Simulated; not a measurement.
**Σ3 (111) boundary in fcc Au with Sn (substitutional): structure and resistance**

Wanted: what the Σ3 (111) boundary in fcc Au with Sn (substitutional) costs an interconnect.

Calculated with an electronic-structure code; plane-wave DFT, PBE, PAW files; relaxation of a bicrystal slab with its lowest layers held; PAW set soft_1, in the first sound run; inputs show where later runs differ.

## (1) Set-up

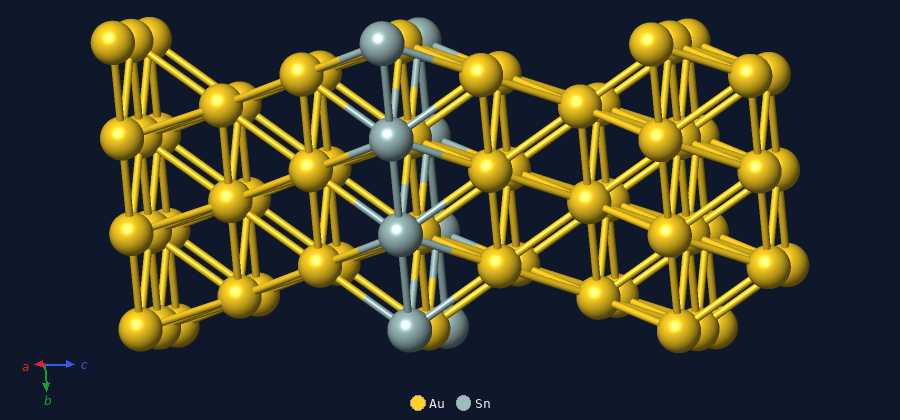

Start, viewed from the side, with the c axis across the page; gold yellow, tin teal. 1×3×1 cells are drawn. Some periodic images of atoms are drawn too.

The cell holds 16 atoms: 15 Au and 1 Sn. Its edges and angles: a = 5.768 Å, b = 2.884 Å, c = 27.482 Å, α = 90.0°, β = 90.0°, γ = 120.0°. It derives from Au. built on the (1 1 1) plane; 2 overlapping atoms removed and the grains opened by 0 Å. Vacuum lies along c.

## (2) Relaxing the bicrystal

The boundary is built by mirroring the lower grain in the boundary plane and removing any atoms that overlap; then the Sn is put in at the boundary. A thin bicrystal slab is relaxed first, with the lowest layers held and the upper grain free to shift and open.

File input.yaml:

```yaml
crystal:
  lattice:
    - [5.7675164608, 0.0, 0.0]
    - [-1.4418791152, 2.4974078859, 0.0]
    - [0.0, 0.0, 27.4820511471]
  atoms:
    - { symbol: Au, position: [0.5, 0.0, 0.1819369294] }
    - { symbol: Au, position: [0.0, 0.0, 0.1819369294] }
    - { symbol: Au, position: [0.6666666667, 0.6666666667, 0.2676138945] }
    - { symbol: Au, position: [0.1666666667, 0.6666666667, 0.2676138945] }
    - { symbol: Au, position: [0.8333333333, 0.3333333333, 0.3532908595] }
    - { symbol: Au, position: [0.3333333333, 0.3333333333, 0.3532908595] }
    - { symbol: Sn, position: [0.0, 0.0, 0.4389678245] }
    - { symbol: Au, position: [0.5, 0.0, 0.4389678245] }
    - { symbol: Au, position: [0.8333333333, 0.3333333333, 0.5246447896] }
    - { symbol: Au, position: [0.3333333333, 0.3333333333, 0.5246447896] }
    - { symbol: Au, position: [0.6666666667, 0.6666666667, 0.6103217546] }
    - { symbol: Au, position: [0.1666666667, 0.6666666667, 0.6103217546] }
    - { symbol: Au, position: [0.5, 0.0, 0.6959987197] }
    - { symbol: Au, position: [0.0, 0.0, 0.6959987197] }
    - { symbol: Au, position: [0.3333333333, 0.3333333333, 0.7816756847] }
    - { symbol: Au, position: [0.8333333333, 0.3333333333, 0.7816756847] }
kpoints:
  mp_grid: { grid: [9, 9, 1] }
hamiltonian:
  xc: pbe
  pseudopotentials: { kind: paw, paw: { folder: soft_1 } }
scf:
  occupations: { method: fermi_dirac, width: 0.1 }
relax:
  f_tol: 0.03
  max_steps: 80
  constraints: [{ sites: [0, 1, 2, 3] }]
```

The run is started by

```console
> dft run input.yaml --threads 4 --pin off --max-ram 15360MiB --backend cpu --events-out ev --progress --plain --runs-dir out
```

Numbers of over 12 decimals in the logs are rounded to 6 here.

The program printed:

```text
Engine: dft, aarch64-unknown-linux-gnu
Pseudopotentials: kind: paw
Pseudopotential: Au, paw, valence charge 19, recommended cutoff 420 eV (normal), soft_1/Au.paw
Pseudopotential: Sn, paw, valence charge 14, recommended cutoff 420 eV (normal), soft_1/Sn.paw
Functional definition: PBE
  parameter kappa = 0.804
  parameter beta = 0.066725
  exchange = pbe_x(kappa = kappa, mu = beta*pi^2/3)
  correlation = pbe_c(beta = beta)
Crystal: 16 atoms, lattice volume = 395.847 Å³
Basis set: ecut = 420 eV, 7771 PW (Γ), exchange–correlation on 80×40×384 points (8 copies of the dense FFT grid, shifted against one another)
Bands: 180, of which v1, the nominal top of the filled ones, is band 150 counted from 1 (149 counted from 0)
Symmetry: 2 space group operations
Space group: Pm (ITA 6), of the structure as read, at distance tolerance 7.3e-5 Å
k-points: 25 of 81 (time reversal used)
Non-local potential: Au, projectors of the file, l = 0: 3, l = 1: 2, l = 2: 2, l = 3: 1
Non-local potential: Sn, projectors of the file, l = 0: 2, l = 1: 2, l = 2: 2, l = 3: 1
PAW form: soft (Blöchl's): semilocal exchange-correlation on the pseudo side does not see the compensation charge
PAW one-centre angular grid: Au, 590 points (default); XC on 64 Gauss nodes
PAW one-centre angular grid: Sn, 590 points (default); XC on 64 Gauss nodes
Initial density: superposition of atomic densities (neutral atoms: chi_scale 0, normalization atom)
Initial wavefunctions: pseudopotential atomic-orbital guess
Functional: x = pbe(κ = 0.804, μ = 0.219515), c = pbe(β = 0.066725)
SCF iter   1: F=—  HF=-203294.591515 eV  |F-HF|=—  |Δ(HF+E_count)|=         —  Δρ=5.65e-2  dr2=1.70e1  ethr=3.10e-3  ⟨swp⟩=6.1  Hψ=17110  notcnv=0  defer=205
preconditioner: auto → LDOS  [metal: Δε(μ)=0.037 eV  Ē_g=10.372 eV  σ=0.100 eV  W_gap=0.09  n_scr=116 (ndim 8)  ℏωp=25.0 eV  f_vac=0.292  D(μ)=5.49/eV (n_scr^D=30)  β→1.0]
SCF iter   2: F=—  HF=-203294.360093 eV  |F-HF|=—  |Δ(HF+E_count)|=   2.31e-1  Δρ=5.65e-2  dr2=1.19e1  ethr=3.10e-3  ⟨swp⟩=3.2  Hψ=9866  notcnv=0  defer=429
SCF iter   3: F=—  HF=-203290.518680 eV  |F-HF|=—  |Δ(HF+E_count)|=    3.84e0  Δρ=6.19e-3  dr2=1.90e-1  ethr=3.10e-3  ⟨swp⟩=2.0  Hψ=8305  notcnv=0  defer=445
SCF iter   4: F=—  HF=-203290.468680 eV  |F-HF|=—  |Δ(HF+E_count)|=   5.00e-2  Δρ=1.65e-3  dr2=2.49e-2  ethr=6.35e-5  ⟨swp⟩=3.4  Hψ=9735  notcnv=0  defer=443
SCF iter   5: F=—  HF=-203290.464694 eV  |F-HF|=—  |Δ(HF+E_count)|=   3.99e-3  Δρ=5.94e-4  dr2=1.21e-3  ethr=8.34e-6  ⟨swp⟩=2.1  Hψ=6283  notcnv=0  defer=443
SCF iter   6: F=—  HF=-203290.465414 eV  |F-HF|=—  |Δ(HF+E_count)|=   7.20e-4  Δρ=1.95e-4  dr2=3.80e-4  ethr=4.06e-7  ⟨swp⟩=2.8  Hψ=7299  notcnv=0  defer=443
SCF iter   7: F=-203290.465337 eV  HF=-203290.465341 eV  |F-HF|=3.94e-6  |Δ(HF+E_count)|=   7.29e-5  Δρ=4.76e-5  dr2=9.81e-6  ethr=7.53e-9  ⟨swp⟩=4.0  Hψ=18490  notcnv=0
SCF 1 converged in 7 iterations: F = -203290.465337 eV  dr2 = 9.81e-6
  greatest PAW one-centre occupation: 1.000 electrons in one spin orbital (limit 2), on the Au atom at site 0 (counted from 0), in its partial waves of l = 0
relax step   1: F+E_penalty+E_count = -203290.46533740 eV  Δ(F+E_penalty+E_count) = +0.000e0 eV  max|allowed force component| = 4.988e-1 eV/Å  Δτ_max = 0.0000 Å  (7 SCF iters, dr2 threshold 2.25e-5 eV, accepted)
Initial density: handed on by an earlier stage of this run
Initial wavefunctions: those handed on with the density
iter 1 solved again at ethr=8.10e-5 eV; its pass at ethr=3.10e-3 eV (dr2=2.42e-1 eV) is discarded
SCF iter   1: F=—  HF=-203290.677614 eV  |F-HF|=—  |Δ(HF+E_count)|=         —  Δρ=6.50e-3  dr2=2.43e-1  ethr=8.10e-5  ⟨swp⟩=2.0  Hψ=17878  notcnv=0  defer=414
preconditioner: auto → LDOS  [metal: Δε(μ)=0.034 eV  Ē_g=10.741 eV  σ=0.100 eV  W_gap=0.08  n_scr=116 (ndim 8)  ℏωp=25.0 eV  f_vac=0.283  D(μ)=5.22/eV (n_scr^D=26)  β→1.0]
SCF iter   2: F=—  HF=-203290.678063 eV  |F-HF|=—  |Δ(HF+E_count)|=   4.49e-4  Δρ=4.39e-3  dr2=2.32e-1  ethr=8.10e-5  ⟨swp⟩=2.5  Hψ=7221  notcnv=0  defer=414
SCF iter   3: F=—  HF=-203290.632793 eV  |F-HF|=—  |Δ(HF+E_count)|=   4.53e-2  Δρ=9.33e-4  dr2=1.06e-2  ethr=7.74e-5  ⟨swp⟩=2.1  Hψ=6865  notcnv=0  defer=414
SCF iter   4: F=—  HF=-203290.631890 eV  |F-HF|=—  |Δ(HF+E_count)|=   9.03e-4  Δρ=3.28e-4  dr2=1.41e-3  ethr=3.56e-6  ⟨swp⟩=2.8  Hψ=7516  notcnv=0  defer=432
SCF iter   5: F=—  HF=-203290.631652 eV  |F-HF|=—  |Δ(HF+E_count)|=   2.37e-4  Δρ=8.90e-5  dr2=9.29e-5  ethr=4.71e-7  ⟨swp⟩=2.2  Hψ=6268  notcnv=0  defer=432
SCF iter   6: F=-203290.631632 eV  HF=-203290.631638 eV  |F-HF|=6.10e-6  |Δ(HF+E_count)|=   1.42e-5  Δρ=2.49e-5  dr2=8.23e-6  ethr=5.20e-9  ⟨swp⟩=5.0  Hψ=16306  notcnv=0
SCF 2 converged in 6 iterations: F = -203290.631632 eV  dr2 = 8.23e-6
  greatest PAW one-centre occupation: 1.000 electrons in one spin orbital (limit 2), on the Au atom at site 15 (counted from 0), in its partial waves of l = 0
relax step   2: F+E_penalty+E_count = -203290.63163187 eV  Δ(F+E_penalty+E_count) = -1.663e-1 eV  max|allowed force component| = 3.470e-1 eV/Å  Δτ_max = 0.1946 Å  (6 SCF iters, dr2 threshold 1.56e-5 eV, accepted)
SCF iter   1: F=—  HF=-203290.912001 eV  |F-HF|=—  |Δ(HF+E_count)|=         —  Δρ=9.08e-3  dr2=4.26e-1  ethr=1.53e-3  ⟨swp⟩=6.3  Hψ=12923  notcnv=0  defer=356
preconditioner: auto → LDOS  [metal: Δε(μ)=0.025 eV  Ē_g=10.666 eV  σ=0.100 eV  W_gap=0.06  n_scr=116 (ndim 8)  ℏωp=25.0 eV  f_vac=0.277  D(μ)=5.21/eV (n_scr^D=26)  β→1.0]
SCF iter   2: F=—  HF=-203290.892175 eV  |F-HF|=—  |Δ(HF+E_count)|=   1.98e-2  Δρ=5.98e-3  dr2=3.47e-1  ethr=1.43e-4  ⟨swp⟩=2.4  Hψ=8710  notcnv=0  defer=431
SCF iter   3: F=—  HF=-203290.818691 eV  |F-HF|=—  |Δ(HF+E_count)|=   7.35e-2  Δρ=1.12e-3  dr2=8.34e-3  ethr=1.16e-4  ⟨swp⟩=2.0  Hψ=6904  notcnv=0  defer=431
SCF iter   4: F=—  HF=-203290.816668 eV  |F-HF|=—  |Δ(HF+E_count)|=   2.02e-3  Δρ=4.13e-4  dr2=1.46e-3  ethr=2.79e-6  ⟨swp⟩=3.0  Hψ=8413  notcnv=0  defer=431
SCF iter   5: F=—  HF=-203290.816781 eV  |F-HF|=—  |Δ(HF+E_count)|=   1.13e-4  Δρ=1.54e-4  dr2=1.82e-4  ethr=4.88e-7  ⟨swp⟩=2.0  Hψ=6278  notcnv=0  defer=418
SCF iter   6: F=—  HF=-203290.816752 eV  |F-HF|=—  |Δ(HF+E_count)|=   2.93e-5  Δρ=3.36e-5  dr2=1.33e-5  ethr=6.10e-8  ⟨swp⟩=2.0  Hψ=6516  notcnv=0  defer=418
SCF iter   7: F=-203290.816750 eV  HF=-203290.816750 eV  |F-HF|=1.40e-7  |Δ(HF+E_count)|=   1.50e-6  Δρ=9.67e-6  dr2=5.08e-7  ethr=2.52e-9  ⟨swp⟩=5.0  Hψ=15390  notcnv=0
SCF 3 converged in 7 iterations: F = -203290.816750 eV  dr2 = 5.08e-7
relax step   3: F+E_penalty+E_count = -203290.81674988 eV  Δ(F+E_penalty+E_count) = -1.851e-1 eV  max|allowed force component| = 1.478e-1 eV/Å  Δτ_max = 0.1948 Å  (7 SCF iters, dr2 threshold 7.52e-6 eV, accepted)
[...]
relax step   4: F+E_penalty+E_count = -203290.94002244 eV  Δ(F+E_penalty+E_count) = -1.233e-1 eV  max|allowed force component| = 7.425e-2 eV/Å  Δτ_max = 0.1956 Å  (7 SCF iters, dr2 threshold 3.97e-6 eV, accepted)
[...]
relax step   5: F+E_penalty+E_count = -203291.00931045 eV  Δ(F+E_penalty+E_count) = -6.929e-2 eV  max|allowed force component| = 3.741e-2 eV/Å  Δτ_max = 0.1947 Å  (7 SCF iters, dr2 threshold 1.00e-6 eV, accepted)
[...]
relax step   6: F+E_penalty+E_count = -203291.03883471 eV  Δ(F+E_penalty+E_count) = -2.952e-2 eV  max|allowed force component| = 1.772e-2 eV/Å  Δτ_max = 0.1902 Å  (9 SCF iters, accepted)
SCF iter   1: F=—  HF=-203291.054354 eV  |F-HF|=—  |Δ(HF+E_count)|=         —  Δρ=3.29e-3  dr2=6.77e-2  ethr=1.83e-4  ⟨swp⟩=4.1  Hψ=10188  notcnv=0  defer=428
preconditioner: auto → LDOS  [metal: Δε(μ)=0.027 eV  Ē_g=10.430 eV  σ=0.100 eV  W_gap=0.07  n_scr=116 (ndim 8)  ℏωp=25.0 eV  f_vac=0.253  D(μ)=5.43/eV (n_scr^D=30)  β→1.0]
SCF iter   2: F=—  HF=-203291.052222 eV  |F-HF|=—  |Δ(HF+E_count)|=   2.13e-3  Δρ=2.31e-3  dr2=6.49e-2  ethr=2.27e-5  ⟨swp⟩=2.7  Hψ=8334  notcnv=0  defer=426
SCF iter   3: F=—  HF=-203291.041122 eV  |F-HF|=—  |Δ(HF+E_count)|=   1.11e-2  Δρ=4.10e-4  dr2=3.22e-3  ethr=2.17e-5  ⟨swp⟩=2.0  Hψ=6400  notcnv=0  defer=426
SCF iter   4: F=—  HF=-203291.040870 eV  |F-HF|=—  |Δ(HF+E_count)|=   2.52e-4  Δρ=1.59e-4  dr2=5.93e-4  ethr=1.08e-6  ⟨swp⟩=3.0  Hψ=6705  notcnv=0  defer=426
SCF iter   5: F=—  HF=-203291.040835 eV  |F-HF|=—  |Δ(HF+E_count)|=   3.50e-5  Δρ=7.20e-5  dr2=5.40e-5  ethr=1.98e-7  ⟨swp⟩=2.0  Hψ=5947  notcnv=0  defer=426
SCF iter   6: F=—  HF=-203291.041179 eV  |F-HF|=—  |Δ(HF+E_count)|=   3.44e-4  Δρ=1.43e-5  dr2=2.13e-6  ethr=1.81e-8  ⟨swp⟩=2.4  Hψ=7003  notcnv=0  defer=426
SCF iter   7: F=—  HF=-203291.041179 eV  |F-HF|=—  |Δ(HF+E_count)|=   2.41e-7  Δρ=5.31e-6  dr2=1.68e-7  ethr=7.14e-10  ⟨swp⟩=2.8  Hψ=6962  notcnv=0  defer=426
SCF iter   8: F=-203291.041179 eV  HF=-203291.041179 eV  |F-HF|=2.18e-8  |Δ(HF+E_count)|=   1.36e-7  Δρ=1.73e-6  dr2=2.28e-8  ethr=3.34e-11  ⟨swp⟩=4.5  Hψ=14384  notcnv=0
SCF 7 converged in 8 iterations: F = -203291.041179 eV  dr2 = 2.28e-8
relax step   7: F+E_penalty+E_count = -203291.04117897 eV  Δ(F+E_penalty+E_count) = -2.344e-3 eV  max|allowed force component| = 9.467e-3 eV/Å  Δτ_max = 0.0658 Å  (8 SCF iters, accepted)
SCF converged after 8 iterations
Free energy (F): -203291.041179 eV
Harris-Foulkes:  -203291.041179 eV  (|F-HF|=2.18e-8)
Internal energy: -203290.865547 eV  (E = F + TS)
E sigma→0 (E₀):  -203290.953363 eV
Entropy (-TS):   -0.175632 eV (-10.977 meV/atom)
Fermi energy:    12.474226 eV
--- Per-component energies (eV) ---
  E_band       = -5431.965210
  E_kinetic    = 8833.413946
  E_local      = -209620.514685  (includes V_loc(G=0)·N_el)
  E_nonlocal   = 1615.552244
  E_hartree    = 102002.761868
  E_xc         = -3351.432694
  E_vxc        = -3996.635202  (∫ρ·V_xc dr)
  E_paw        = -150345.064588  (= ΣΔE_a)
  E_vpaw       = -6269.319736  (= ΣTr[D̂ρ^β])
  E_aug_tail   = 0.025209  (compensation charges beyond the density's cutoff)
  E_ewald      = 47574.393152
  E_smearing   = -0.175632  (= −TS)
  E_closure    = 0.000000  (closes the sum)
  Σ components = -203291.041179   (vs F -203291.041179, Δ=0.00e0)
--- Forces (eV/Å), atoms counted from 1 ---
  atom   1  Au     0.01472872     0.00850363    -0.46823137
  atom   2  Au    -0.01412072    -0.00815260    -0.46015496
  atom   3  Au    -0.03587263    -0.02071107     0.41746017
  atom   4  Au     0.03258591     0.01881348     0.50720239
  atom   5  Au    -0.00125506    -0.00072461    -0.00248655
  atom   6  Au     0.00135983     0.00078510    -0.00465223
  atom   7  Sn    -0.00154462    -0.00089179     0.00946672
  atom   8  Au     0.00064042     0.00036974    -0.00239638
  atom   9  Au    -0.00075707    -0.00043710    -0.00232036
  atom  10  Au     0.00058193     0.00033598     0.00517918
  atom  11  Au    -0.00009442    -0.00005451    -0.00242149
  atom  12  Au     0.00056428     0.00032579     0.00154942
  atom  13  Au     0.00054946     0.00031723    -0.00174171
  atom  14  Au     0.00046781     0.00027009     0.00019309
  atom  15  Au     0.00110186     0.00063616     0.00194284
  atom  16  Au     0.00106101     0.00061258     0.00130226
  max |Σ_I F_I| component: 1.09e-4 eV/Å
--- Relaxed structure (7 steps of the walk, 7 accepted, 0 SCFs on fresh bases) ---
  F+E_penalty+E_count = -203291.04117897 eV   max|allowed force component| = 9.467e-3 eV/Å
  atoms:
    - { symbol: Au, position: [0.500000, 0, 0.1819369294] }
    - { symbol: Au, position: [0.0, 0.0, 0.1819369294] }
    - { symbol: Au, position: [0.666667, 0.666667, 0.2676138945] }
    - { symbol: Au, position: [0.1666666667, 0.6666666667, 0.2676138945] }
    - { symbol: Au, position: [0.830430, 0.330430, 0.356819] }
    - { symbol: Au, position: [0.331542, 0.331542, 0.358322] }
    - { symbol: Sn, position: [0.0028941, 0.0028941, 0.453729] }
    - { symbol: Au, position: [0.505211, 0.00521051, 0.452368] }
    - { symbol: Au, position: [0.827864, 0.327864, 0.550030] }
    - { symbol: Au, position: [0.330254, 0.330254, 0.547709] }
    - { symbol: Au, position: [0.666939, 0.666939, 0.639745] }
    - { symbol: Au, position: [0.168755, 0.668755, 0.638668] }
    - { symbol: Au, position: [0.505970, 0.00596954, 0.728479] }
    - { symbol: Au, position: [0.0066672, 0.0066672, 0.728051] }
    - { symbol: Au, position: [0.341597, 0.341597, 0.818903] }
    - { symbol: Au, position: [0.841565, 0.341565, 0.818770] }
```

The job ended after 5.9 min (4 threads of Arm Neoverse V1, shared host; peak memory 2.3 GiB).

Step by step:

```tsv
step	energy less that of the first step (eV)	largest force component (eV/Å)
1	0.0000	0.4988
2	-0.1663	0.3470
3	-0.3514	0.1478
4	-0.4747	0.0742
5	-0.5440	0.0374
6	-0.5735	0.0177
7	-0.5758	0.0095
```

Forces are held to the 2 operations that the run works with; a distortion that breaks them can't arise in this run.

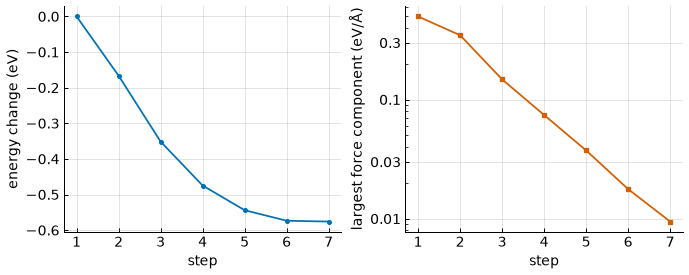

Energy and largest force along the relaxation.

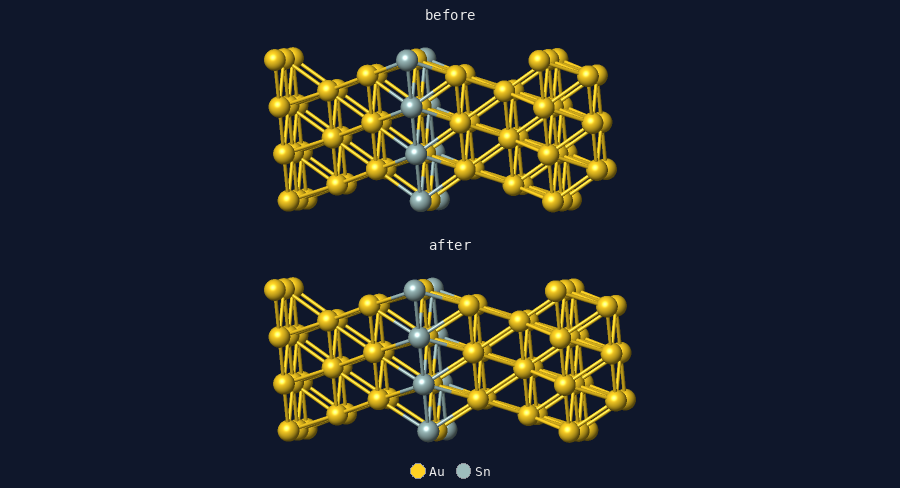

Before and after, at one scale.

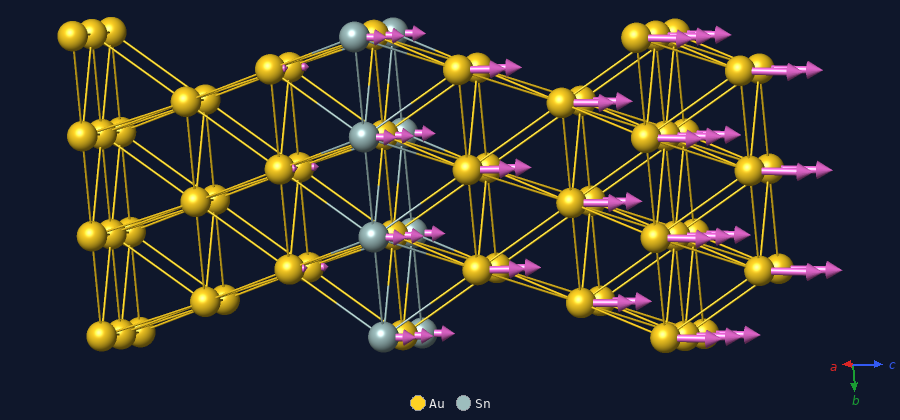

Displacements in the relaxation, exaggerated; the longest in the cell stands for 1.02 Å. 1×3×1 cells are drawn. Some periodic images of atoms are drawn too.

The atoms that moved most (Å):

```tsv
atom	dx	dy	dz	length
Au15	0.036	0.021	1.023	1.024
Au16	0.036	0.021	1.019	1.020
Au13	0.026	0.015	0.893	0.893
Au14	0.029	0.017	0.881	0.881
Au11	0.001	0.001	0.809	0.809
Au12	0.009	0.005	0.779	0.779
Au9	-0.024	-0.014	0.698	0.698
Au10	-0.013	-0.008	0.634	0.634
```

The relaxed structure:

```cif
data_structure
_symmetry_space_group_name_H-M 'P 1'
_symmetry_Int_Tables_number 1
_cell_length_a 5.7675
_cell_length_b 2.8838
_cell_length_c 27.4821
_cell_angle_alpha 90.000
_cell_angle_beta 90.000
_cell_angle_gamma 120.000
_cell_volume 395.85
loop_
_atom_site_label
_atom_site_type_symbol
_atom_site_fract_x
_atom_site_fract_y
_atom_site_fract_z
_atom_site_occupancy
Au1 Au 0.50000 0.00000 0.18194 1
Au2 Au 0.00000 0.00000 0.18194 1
Au3 Au 0.66667 0.66667 0.26761 1
Au4 Au 0.16667 0.66667 0.26761 1
Au5 Au 0.83043 0.33043 0.35682 1
Au6 Au 0.33154 0.33154 0.35832 1
Sn7 Sn 0.00289 0.00289 0.45373 1
Au8 Au 0.50521 0.00521 0.45237 1
Au9 Au 0.82786 0.32786 0.55003 1
Au10 Au 0.33025 0.33025 0.54771 1
Au11 Au 0.66694 0.66694 0.63974 1
Au12 Au 0.16876 0.66876 0.63867 1
Au13 Au 0.50597 0.00597 0.72848 1
Au14 Au 0.00667 0.00667 0.72805 1
Au15 Au 0.34160 0.34160 0.81890 1
Au16 Au 0.84157 0.34157 0.81877 1
```

Numbers from this step:

| Property | Result |
| --- | --- |
| free energy | -203291.0412 eV |
| energy at zero smearing | -203290.9534 eV |
| Fermi energy | 12.47 eV |

The largest force component on a free atom ends at 0.0095 eV/Å, under the tolerance of 0.03, after 7 steps.

(Continued in part 2 of 2.)

[Logs are printed without paths, hosts, clocks, repeated set-up lines and the standing remarks that a program may print on its own settings, such as how far it seeks lower states.]

[Hosts, paths, dates, database ids (printed as entryN), source tags and the programs' standing remarks are cut or masked in the printed files.]
